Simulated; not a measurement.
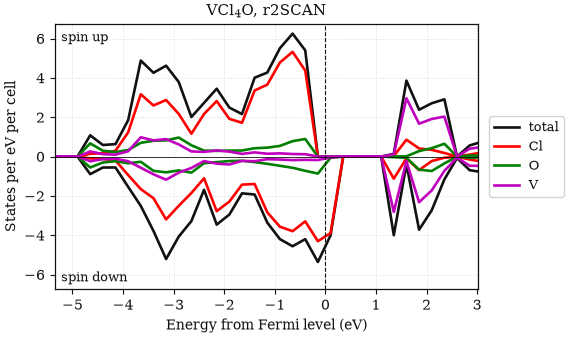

Density of states. Energies are counted from the Fermi level. The partial curves are projected on Löwdin-orthogonalised atomic shells. Spin-down states are drawn negative.

System: VCl4O, space group P1 (No. 1), 6 atoms in the cell, a cell with substituted atoms.

```xyz
6
Lattice="-0.0005 0.0048 4.0013 4.2791 -4.2605 1.9951 4.2423 4.2233 -1.9961" Properties=species:S:1:pos:R:3 pbc="T T T"
V     4.2768    4.1530   -1.9430
O     8.4878   -0.0150    2.2447
Cl    4.6873   -2.1550    2.4549
Cl    6.3358    0.6257    0.2357
Cl    3.6256    1.8211    2.3061
Cl    2.0949   -0.5312    0.3312
```

Computed with an electronic-structure code: DFT with r2SCAN, PAW plane waves, spin-polarised, 5×3×3 k mesh, 500 eV cutoff.

Q: Metal or insulator, and how many states lie at the Fermi level?

A: It is a half-metal: only one spin has states at the Fermi level. The density of states at the Fermi level isn't well fixed here: it changes fast, and within 0.3 eV it runs from 0.8 to 7.9 per eV and cell.

Q: How spin-polarised are the states at the Fermi level?

A: At the Fermi level spin up gives about 0 and spin down about 4.7 states per eV, a polarisation (up − down)/(up + down) of about −1.0.

Q: Is the cell magnetic? Give the net moment.

A: The two spin channels differ: the cell has a net moment of 1.0 μB, with spin up in the majority.

The structure was built from a prototype or by substitution, so it need not be a known phase. The atoms aren't at rest in this cell (largest force 4.3 eV/Å), so the relaxed material can differ.

Time and hardware: the run behind this (6 atoms in its input) took 1.8 min of wall time on one thread (processor not recorded). The program was a development build.
